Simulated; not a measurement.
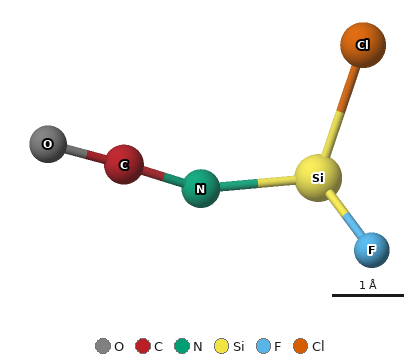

Fig. 1: The structure as given in the input (ball-and-stick view, seen on its broad side). Bond lengths as drawn: Cl–Si 2.03 Å, C–N 1.20 Å, C–O 1.16 Å, F–Si 1.58 Å and N–Si 1.69 Å.

**Run report: CClFNOSi, geometry relaxation**

The run: geometry relaxation of CClFNOSi, multiplicity 2. Method and program: B3LYP/def2-SVP, UKS.

Figures and captions count atoms from 1; the log counts them from 0 in places.

### The input
```yaml
crystal:
  periodic: [false, false, false]
  atoms:
    - {symbol: O, position_ang: [0.815200, -2.357500, 1.658700]}
    - {symbol: C, position_ang: [0.512200, -1.559700, 0.874600]}
    - {symbol: "N", position_ang: [0.199300, -0.771000, 0.028300]}
    - {symbol: Si, position_ang: [-0.274200, 0.722000, -0.596700]}
    - {symbol: F, position_ang: [0.917700, 1.292700, -1.464400]}
    - {symbol: Cl, position_ang: [-0.652900, 2.033600, 0.904000]}
basis:
  gaussian:
    orbitals: def2-SVP
magnetization:
  spin_polarized: true
  initial_magnetization: 1
hamiltonian:
  xc: {name: B3LYP}
relax: {}
```

Launch command:
```bash
dft run input.yaml --threads 1 --pin off --max-ram 3480MiB --events-out events.jsonl --progress --plain --runs-dir runs
```

### The program's output
```
The last accepted step is kept in runs//last_step.txt (removed where the run ends without a failure and the disk answers)
Functional definition: B3LYP
  name "B3LYP"
  parameter a0 = 0.2
  parameter ax = 0.72
  parameter ac = 0.81
  exchange = (1 - a0 - ax)*slater_x + ax*b88_x + a0*exact_x
  correlation = (1 - ac)*vwn_rpa_c + ac*lyp_c
944 factors; integrals over basis functions are off by at most 3.2e-4 eV
mean field evaluation 1: about -27675.8357 eV, gradient 4.2e1 eV
mean field evaluation 2: about -27667.7073 eV, gradient 6.3e1 eV
mean field evaluation 4: about -27682.1593 eV, gradient 4.3e0 eV
mean field evaluation 8: about -27682.2524 eV, gradient 7.1e-2 eV
mean field evaluation 16: about -27682.2524 eV, gradient 1.5e-4 eV
mean field -27682.25241455 eV, -1017.3040125299 hartree, gradient 4.8e-5 eV, S^2 0.751191; 0 other end points of the search recorded, 0 dependent functions left out
the calculation of the forces begins
reference -27682.25262355 eV, -1017.3040202107 hartree; 31, 30 occupied and 61, 62 virtual orbitals, 944 factors
relax step   1: F+E_penalty+E_count = -27682.25241455 eV  Δ(F+E_penalty+E_count) = +0.000e0 eV  max|allowed force component| = 1.381e0 eV/Å  Δτ_max = 0.0000 Å  (32 SCF iters, accepted)
these checks for a lower state are left out or cut short: starts, cluster_reference, orbital_swaps, neighbouring_geometries, increment
944 factors; integrals over basis functions are off by at most 3.3e-4 eV
mean field -27682.31568842 eV, -1017.3063378020 hartree, gradient 2.4e-5 eV, S^2 0.751335; 0 other end points of the search recorded, 0 dependent functions left out
[... from here on the field's lines of each further geometry are left out, up to the last ...]
relax step   2: F+E_penalty+E_count = -27682.31568842 eV  Δ(F+E_penalty+E_count) = -6.327e-2 eV  max|allowed force component| = 8.158e-1 eV/Å  Δτ_max = 0.0388 Å  (36 SCF iters, accepted)
relax step   3: F+E_penalty+E_count = -27682.33127374 eV  Δ(F+E_penalty+E_count) = -1.559e-2 eV  max|allowed force component| = 1.984e-1 eV/Å  Δτ_max = 0.0219 Å  (36 SCF iters, accepted)
relax step   4: F+E_penalty+E_count = -27682.35650191 eV  Δ(F+E_penalty+E_count) = -2.523e-2 eV  max|allowed force component| = 3.621e-1 eV/Å  Δτ_max = 0.1755 Å  (39 SCF iters, accepted)
relax step   5: F+E_penalty+E_count = -27682.35635752 eV  Δ(F+E_penalty+E_count) = +1.444e-4 eV  max|allowed force component| = 2.052e-1 eV/Å  Δτ_max = 0.0409 Å  (34 SCF iters, rejected (line search))
relax step   6: F+E_penalty+E_count = -27682.36193643 eV  Δ(F+E_penalty+E_count) = -5.435e-3 eV  max|allowed force component| = 1.202e-1 eV/Å  Δτ_max = 0.0196 Å  (35 SCF iters, accepted)
relax step   7: F+E_penalty+E_count = -27682.36927450 eV  Δ(F+E_penalty+E_count) = -7.338e-3 eV  max|allowed force component| = 8.486e-2 eV/Å  Δτ_max = 0.0621 Å  (33 SCF iters, accepted)
relax step   8: F+E_penalty+E_count = -27682.34539456 eV  Δ(F+E_penalty+E_count) = +2.388e-2 eV  max|allowed force component| = 1.357e0 eV/Å  Δτ_max = 0.1498 Å  (34 SCF iters, rejected (line search))
relax step   9: F+E_penalty+E_count = -27682.37373672 eV  Δ(F+E_penalty+E_count) = -4.462e-3 eV  max|allowed force component| = 9.021e-2 eV/Å  Δτ_max = 0.0747 Å  (34 SCF iters, accepted)
relax step  10: F+E_penalty+E_count = -27682.37583554 eV  Δ(F+E_penalty+E_count) = -2.099e-3 eV  max|allowed force component| = 7.783e-2 eV/Å  Δτ_max = 0.0360 Å  (34 SCF iters, accepted)
relax step  11: F+E_penalty+E_count = -27682.37769254 eV  Δ(F+E_penalty+E_count) = -1.857e-3 eV  max|allowed force component| = 8.630e-2 eV/Å  Δτ_max = 0.0549 Å  (34 SCF iters, accepted)
relax step  12: F+E_penalty+E_count = -27682.37657720 eV  Δ(F+E_penalty+E_count) = +1.115e-3 eV  max|allowed force component| = 1.839e-1 eV/Å  Δτ_max = 0.0745 Å  (33 SCF iters, rejected (line search))
relax step  13: F+E_penalty+E_count = -27682.37818208 eV  Δ(F+E_penalty+E_count) = -4.895e-4 eV  max|allowed force component| = 7.553e-2 eV/Å  Δτ_max = 0.0367 Å  (34 SCF iters, accepted)
relax step  14: F+E_penalty+E_count = -27682.37823932 eV  Δ(F+E_penalty+E_count) = -5.724e-5 eV  max|allowed force component| = 5.083e-2 eV/Å  Δτ_max = 0.0161 Å  (34 SCF iters, accepted)
relax step  15: F+E_penalty+E_count = -27682.37832273 eV  Δ(F+E_penalty+E_count) = -8.341e-5 eV  max|allowed force component| = 7.192e-2 eV/Å  Δτ_max = 0.0194 Å  (36 SCF iters, accepted)
relax step  16: F+E_penalty+E_count = -27682.37848975 eV  Δ(F+E_penalty+E_count) = -1.670e-4 eV  max|allowed force component| = 2.463e-2 eV/Å  Δτ_max = 0.0084 Å  (35 SCF iters, accepted)
relax step  17: F+E_penalty+E_count = -27682.37846976 eV  Δ(F+E_penalty+E_count) = +1.999e-5 eV  max|allowed force component| = 3.945e-2 eV/Å  Δτ_max = 0.0107 Å  (35 SCF iters, rejected (line search))
relax step  18: F+E_penalty+E_count = -27682.37852690 eV  Δ(F+E_penalty+E_count) = -3.715e-5 eV  max|allowed force component| = 1.093e-2 eV/Å  Δτ_max = 0.0053 Å  (28 SCF iters, accepted)
the calculation of the forces begins
reference -27682.37874371 eV, -1017.3086550409 hartree; 31, 30 occupied and 61, 62 virtual orbitals, 944 factors
relax step  19: F+E_penalty+E_count = -27682.37853429 eV  Δ(F+E_penalty+E_count) = -7.391e-6 eV  max|allowed force component| = 5.605e-3 eV/Å  Δτ_max = 0.0028 Å  (28 SCF iters, accepted)
944 factors; integrals over basis functions are off by at most 3.4e-4 eV
mean field evaluation 160: about -27682.3785 eV, gradient 2.3e-4 eV
```

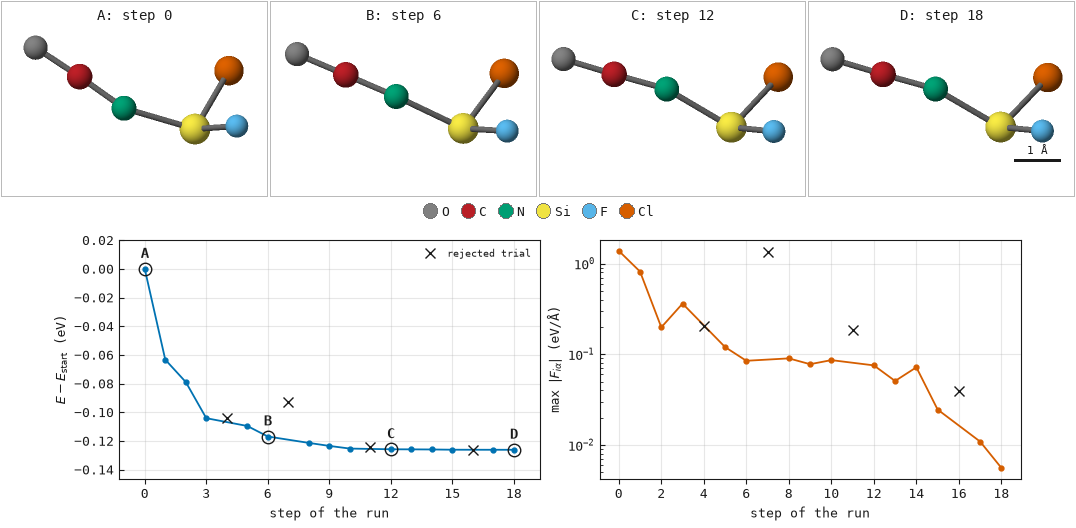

Fig. 2: Frames of the relaxation (ball-and-stick view, seen at an oblique angle) above the curves, on which the letters mark them (the first geometry is step 0 here and step 1 in the log).

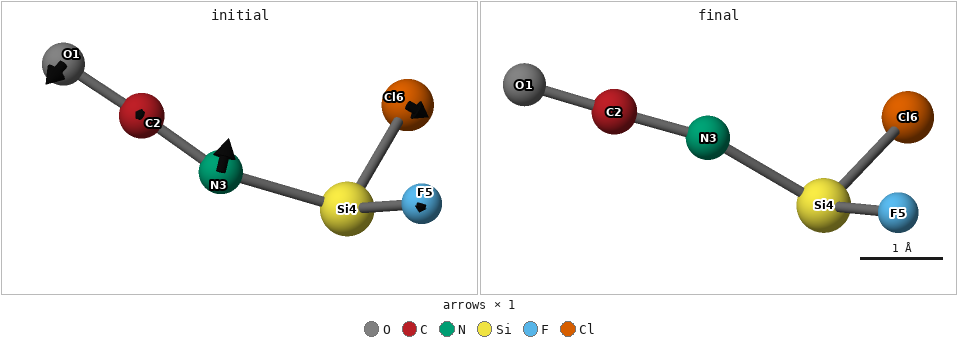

Fig. 3: Before (left) and after (right) the relaxation, at one scale (ball-and-stick view, seen at an oblique angle). The black arrows give the displacements, at true length. The largest move after the best rigid fit is that of N3, 0.44 Å. By element the largest moves are N 0.44 Å, O 0.36 Å, Cl 0.31 Å, F 0.11 Å, C 0.10 Å, Si 0.07 Å. Among the contacts that change: Si4–Cl6 2.029 → 2.071 Å, Si4–F5 1.581 → 1.622 Å, N3–Si4 1.686 → 1.711 Å, O1–C2 1.159 → 1.167 Å. Among the angles that change: C2–N3–Si4 156.6° → 163.4°. The energy falls by 0.126 eV in 18 geometry steps. Largest force component: 1.4 eV/Å at the start, 0.0056 eV/Å at the end. The line search rejected the trial steps at points 4, 7, 11, 16 (counted from 0) and went back. (Atoms are counted from 1 in the order of the input.)

```
mean field -27682.37853429 eV, -1017.3086473451 hartree, gradient 2.2e-5 eV, S^2 0.751538; 1 other end points of the search recorded, 0 dependent functions left out
the calculation of the forces begins
reference -27682.37874371 eV, -1017.3086550409 hartree; 31, 30 occupied and 61, 62 virtual orbitals, 944 factors
Total energy: -27682.37874371 eV, -1017.3086550409 hartree
Atom 0 at     0.760023    -2.651887     1.455580 Å, force     0.000552    -0.001475     0.000841 eV/Å
Atom 1 at     0.565881    -1.634762     0.917169 Å, force    -0.001208     0.005605    -0.003750 eV/Å
Atom 2 at     0.388929    -0.575665     0.368255 Å, force    -0.000204    -0.002064     0.002675 eV/Å
Atom 3 at    -0.292096     0.715168    -0.525568 Å, force     0.002407     0.000437    -0.001465 eV/Å
Atom 4 at     0.843196     1.227596    -1.563790 Å, force    -0.002346    -0.001071     0.002456 eV/Å
Atom 5 at    -0.748633     2.279651     0.752855 Å, force     0.000799    -0.001433    -0.000758 eV/Å
Dipole moment:    -0.221292    -0.030012    -0.079185 e Å
```

### Trajectory as extended XYZ (Å, eV, eV/Å), 19 frames, from step=1 to step=19
```
6
Properties=species:S:1:pos:R:3:forces:R:3 step=1 energy=-27682.25241
O     0.8152   -2.3575    1.6587    0.1913  -0.5534   0.5598
C     0.5122   -1.5597    0.8746    0.0387  -0.2897   0.0875
N     0.1993   -0.7710    0.0283    0.1141   0.1088  -0.2195
Si   -0.2742    0.7220   -0.5967   -1.3812  -0.3826  -0.2578
F     0.9177    1.2927   -1.4644    1.2011   0.5250  -0.8709
Cl   -0.6529    2.0336    0.9040   -0.1641   0.5919   0.7009
6
Properties=species:S:1:pos:R:3:forces:R:3 step=2 energy=-27682.31569
O     0.8134   -2.3783    1.6695   -0.0054  -0.0029   0.0094
C     0.5174   -1.5722    0.8811   -0.0527  -0.1098  -0.0826
N     0.2099   -0.7729    0.0287    0.2383  -0.1997   0.2758
Si   -0.2828    0.7213   -0.6156   -0.8158   0.0479   0.2991
F     0.9259    1.3004   -1.4858    0.6352   0.2770  -0.4787
Cl   -0.6664    2.0620    0.9267    0.0005  -0.0125  -0.0230
6
Properties=species:S:1:pos:R:3:forces:R:3 step=3 energy=-27682.33127
O     0.8077   -2.3968    1.6697   -0.0048   0.0223  -0.0150
C     0.5211   -1.5811    0.8869   -0.0834  -0.0533  -0.1222
N     0.2228   -0.7709    0.0406    0.1675   0.0276   0.1984
Si   -0.2882    0.7260   -0.6126   -0.1966   0.0218   0.0772
F     0.9277    1.3099   -1.5054    0.0974   0.0235  -0.0764
Cl   -0.6739    2.0730    0.9253    0.0198  -0.0419  -0.0620
6
Properties=species:S:1:pos:R:3:forces:R:3 step=4 energy=-27682.35650
O     0.7415   -2.4982    1.6235    0.0313   0.0561  -0.0139
C     0.5465   -1.6007    0.9029   -0.0396  -0.3621   0.1372
N     0.3551   -0.6980    0.1301   -0.0390   0.2778  -0.0551
Si   -0.3012    0.7107   -0.5861    0.2604   0.1373  -0.0457
F     0.8720    1.3105   -1.5385   -0.1696  -0.0603   0.0037
Cl   -0.6967    2.1358    0.8726   -0.0435  -0.0488  -0.0262
6
Properties=species:S:1:pos:R:3:forces:R:3 step=5 energy=-27682.35636 accepted=F
O     0.7322   -2.5200    1.6160    0.0084   0.0697  -0.0412
C     0.5484   -1.6106    0.9074   -0.0603  -0.0609  -0.0683
N     0.3712   -0.6904    0.1458    0.0853   0.1090   0.1870
Si   -0.2720    0.7288   -0.5653   -0.0906  -0.1018  -0.2052
F     0.8633    1.3003   -1.5772   -0.0625   0.0190   0.1644
Cl   -0.7259    2.1519    0.8779    0.1197  -0.0350  -0.0366
6
Properties=species:S:1:pos:R:3:forces:R:3 step=6 energy=-27682.36194
O     0.7340   -2.5112    1.6194    0.0214   0.0504  -0.0152
C     0.5473   -1.6054    0.9074   -0.0708  -0.0997  -0.0628
N     0.3673   -0.6893    0.1426    0.0343   0.0762   0.1202
Si   -0.2892    0.7167   -0.5810    0.0913   0.0129  -0.0428
F     0.8643    1.3105   -1.5565   -0.0798  -0.0191   0.0247
Cl   -0.7064    2.1388    0.8727    0.0035  -0.0207  -0.0242
6
Properties=species:S:1:pos:R:3:forces:R:3 step=7 energy=-27682.36927
O     0.7358   -2.5478    1.5861    0.0081  -0.0547   0.0404
C     0.5494   -1.6151    0.9112   -0.0074  -0.0414  -0.0417
N     0.3806   -0.6599    0.1957    0.0200   0.0849   0.0412
Si   -0.2853    0.7156   -0.5705   -0.0071   0.0290  -0.0243
F     0.8558    1.2989   -1.5638   -0.0182  -0.0093   0.0036
Cl   -0.7191    2.1685    0.8458    0.0045  -0.0085  -0.0192
6
Properties=species:S:1:pos:R:3:forces:R:3 step=8 energy=-27682.34540 accepted=F
O     0.6854   -2.6322    1.5374   -0.1165   1.3570  -0.7944
C     0.5697   -1.6274    0.9253   -0.0092  -0.1845   0.0125
N     0.4826   -0.5923    0.2822   -0.0530  -1.0201   0.6518
Si   -0.2961    0.7028   -0.5510    0.5101   0.0775   0.0436
F     0.8142    1.2919   -1.5914   -0.2964  -0.1469   0.1671
Cl   -0.7384    2.2173    0.8021   -0.0349  -0.0831  -0.0807
6
Properties=species:S:1:pos:R:3:forces:R:3 step=9 energy=-27682.37374
O     0.7123   -2.5846    1.5570   -0.0119   0.0726  -0.0434
C     0.5573   -1.6205    0.9166    0.0051   0.0016  -0.0573
N     0.4285   -0.6267    0.2426   -0.0279  -0.0380   0.0902
Si   -0.2846    0.7110   -0.5577    0.0722  -0.0395   0.0171
F     0.8346    1.2905   -1.5778   -0.0297  -0.0059   0.0023
Cl   -0.7307    2.1905    0.8238   -0.0079   0.0092  -0.0089
6
Properties=species:S:1:pos:R:3:forces:R:3 step=10 energy=-27682.37584
O     0.7278   -2.6016    1.5332    0.0008  -0.0325   0.0194
C     0.5586   -1.6255    0.9170   -0.0028   0.0703  -0.0778
N     0.4135   -0.6152    0.2732   -0.0161  -0.0061   0.0462
Si   -0.2853    0.7135   -0.5516    0.0125  -0.0334   0.0438
F     0.8390    1.2753   -1.5744    0.0033   0.0058  -0.0105
Cl   -0.7364    2.2136    0.8071    0.0023  -0.0042  -0.0210
6
Properties=species:S:1:pos:R:3:forces:R:3 step=11 energy=-27682.37769
O     0.7348   -2.6275    1.4953   -0.0068   0.0201  -0.0148
C     0.5624   -1.6280    0.9174    0.0277  -0.0863   0.0402
N     0.4131   -0.5905    0.3223   -0.0049   0.0231  -0.0091
Si   -0.2862    0.7113   -0.5386   -0.0104   0.0319  -0.0071
F     0.8364    1.2542   -1.5745   -0.0014  -0.0009   0.0009
Cl   -0.7431    2.2405    0.7826   -0.0042   0.0122  -0.0101
6
Properties=species:S:1:pos:R:3:forces:R:3 step=12 energy=-27682.37658 accepted=F
O     0.7526   -2.6667    1.4483   -0.0397   0.1595  -0.0968
C     0.5688   -1.6421    0.9171    0.0230   0.0572   0.0064
N     0.4075   -0.5722    0.3785    0.0405  -0.1839   0.1341
Si   -0.2851    0.7147   -0.5112   -0.0910   0.0239  -0.0769
F     0.8330    1.2275   -1.5675    0.0237  -0.0030   0.0242
Cl   -0.7595    2.2989    0.7393    0.0436  -0.0537   0.0091
6
Properties=species:S:1:pos:R:3:forces:R:3 step=13 energy=-27682.37818
O     0.7457   -2.6466    1.4684   -0.0073   0.0287  -0.0186
C     0.5655   -1.6330    0.9180    0.0082   0.0233  -0.0098
N     0.4069   -0.5770    0.3559   -0.0042  -0.0755   0.0268
Si   -0.2912    0.7101   -0.5304    0.0224   0.0415   0.0243
F     0.8365    1.2406   -1.5673   -0.0020  -0.0141  -0.0176
Cl   -0.7460    2.2660    0.7600   -0.0171  -0.0039  -0.0051
6
Properties=species:S:1:pos:R:3:forces:R:3 step=14 energy=-27682.37824
O     0.7478   -2.6552    1.4552   -0.0069   0.0238  -0.0159
C     0.5671   -1.6348    0.9179    0.0067   0.0435  -0.0130
N     0.4075   -0.5708    0.3708   -0.0023  -0.0508   0.0273
Si   -0.2873    0.7146   -0.5222   -0.0195  -0.0224  -0.0079
F     0.8370    1.2283   -1.5715    0.0024   0.0117   0.0185
Cl   -0.7547    2.2780    0.7543    0.0195  -0.0058  -0.0089
6
Properties=species:S:1:pos:R:3:forces:R:3 step=15 energy=-27682.37832
O     0.7605   -2.6510    1.4546    0.0021   0.0236  -0.0127
C     0.5666   -1.6335    0.9163   -0.0120  -0.0003   0.0007
N     0.3885   -0.5741    0.3679   -0.0076  -0.0310   0.0144
Si   -0.2952    0.7152   -0.5264    0.0719   0.0320  -0.0081
F     0.8460    1.2235   -1.5630   -0.0568  -0.0054   0.0299
Cl   -0.7490    2.2800    0.7551    0.0024  -0.0189  -0.0241
6
Properties=species:S:1:pos:R:3:forces:R:3 step=16 energy=-27682.37849
O     0.7545   -2.6517    1.4575   -0.0003   0.0103  -0.0071
C     0.5665   -1.6343    0.9172    0.0003   0.0017   0.0022
N     0.3968   -0.5747    0.3665   -0.0069  -0.0119   0.0065
Si   -0.2917    0.7140   -0.5253    0.0246   0.0106  -0.0094
F     0.8411    1.2292   -1.5658   -0.0198  -0.0043   0.0136
Cl   -0.7498    2.2774    0.7545    0.0020  -0.0064  -0.0057
6
Properties=species:S:1:pos:R:3:forces:R:3 step=17 energy=-27682.37847 accepted=F
O     0.7609   -2.6504    1.4572   -0.0006   0.0050  -0.0034
C     0.5655   -1.6345    0.9169   -0.0013   0.0053  -0.0028
N     0.3864   -0.5770    0.3657    0.0245  -0.0395   0.0311
Si   -0.2910    0.7153   -0.5252   -0.0265   0.0245  -0.0392
F     0.8436    1.2284   -1.5639    0.0020  -0.0022   0.0066
Cl   -0.7481    2.2784    0.7537    0.0018   0.0069   0.0077
6
Properties=species:S:1:pos:R:3:forces:R:3 step=18 energy=-27682.37853
O     0.7581   -2.6518    1.4563   -0.0001   0.0009  -0.0011
C     0.5660   -1.6346    0.9171    0.0017  -0.0016   0.0015
N     0.3916   -0.5754    0.3676   -0.0008  -0.0024   0.0035
Si   -0.2917    0.7146   -0.5254    0.0033   0.0109  -0.0064
F     0.8424    1.2283   -1.5645   -0.0062  -0.0025   0.0058
Cl   -0.7491    2.2790    0.7534    0.0022  -0.0054  -0.0035
6
Properties=species:S:1:pos:R:3:forces:R:3 step=19 energy=-27682.37853
O     0.7600   -2.6519    1.4556    0.0006  -0.0015   0.0008
C     0.5659   -1.6348    0.9172   -0.0012   0.0056  -0.0037
N     0.3889   -0.5757    0.3683   -0.0002  -0.0021   0.0027
Si   -0.2921    0.7152   -0.5256    0.0024   0.0004  -0.0015
F     0.8432    1.2276   -1.5638   -0.0023  -0.0011   0.0025
Cl   -0.7486    2.2797    0.7529    0.0008  -0.0014  -0.0008
```

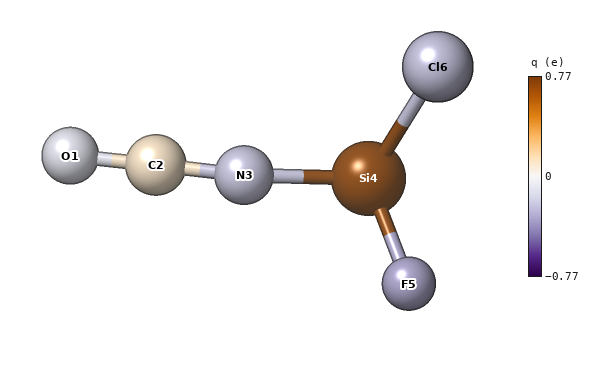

Fig. 4: Mulliken charges, as the colour of each atom (ball-and-stick view, seen at a tilt; atoms are numbered from 1 in the order of the input). By element: O −0.10, C +0.11, N −0.22, Si +0.73, F −0.31 and Cl −0.22 e.

### Results in brief

- outcome: converged
- total energy: −1017.308655 hartree
- basis functions: 92
- largest force: 0.007 eV/Å
- ⟨S²⟩: 0.752
- SCF solution under orbital rotations: stable
- dipole moment: 1.14 D
- hardware: 1 thread of Arm Neoverse V1, 24 GiB of memory available, shared host
- wall time: 2.3 min
- peak memory: 0.27 GiB
